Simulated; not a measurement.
# Zr/MoS₂/TaN, plane by plane

A film of MoS₂ between Zr and TaN, with empty space beyond the electrodes. The atoms were relaxed with PBE with D3(BJ) dispersion.

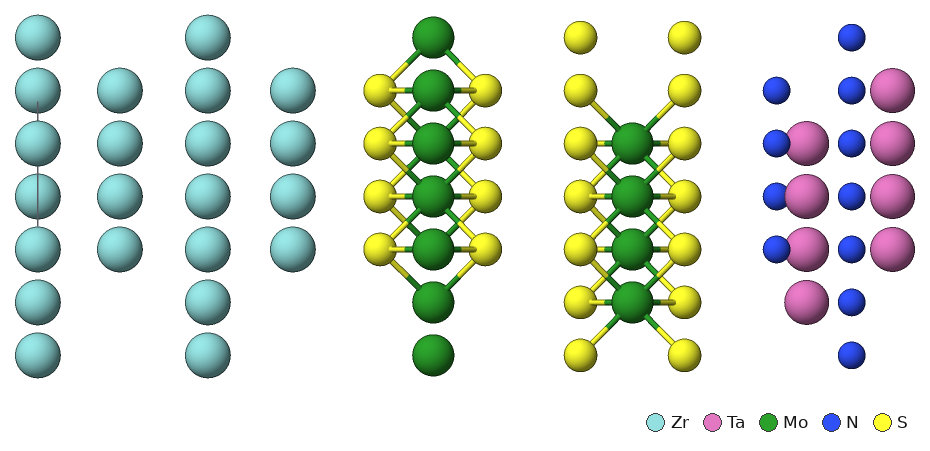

Left to right the picture shows four planes of Zr, six planes that each hold Mo or S, and four planes of TaN. From its first to its last plane the MoS₂ film measures 9.11 Å. Next to it the electrodes' nearest planes stand 2.61 Å away on the left and 2.75 Å on the right. To share one net in the plane, the materials are stretched (+) or compressed (−) along the interface: Zr by −1.9 % and TaN by +1.4 %.

| plane | atoms | distance to the next (Å) |
| --- | --- | --- |
| 1 | 1 Zr | 2.45 |
| 2 | 1 Zr | 2.63 |
| 3 | 1 Zr | 2.54 |
| 4 | 1 Zr | 2.61 |
| 5 | 1 S | 1.59 |
| 6 | 1 Mo | 1.56 |
| 7 | 1 S | 2.85 |
| 8 | 1 S | 1.55 |
| 9 | 1 Mo | 1.56 |
| 10 | 1 S | 2.75 |
| 11 | 1 N | 0.90 |
| 12 | 1 Ta | 1.35 |
| 13 | 1 N | 1.22 |
| 14 | 1 Ta |  |

The run (relaxation of atoms, PBE+D3(BJ), Zr2TaMoS2N, 14 atoms, k-mesh 8×8×1, cutoff 420 eV) took 69 s on 4 threads of Arm Neoverse V1, shared host.
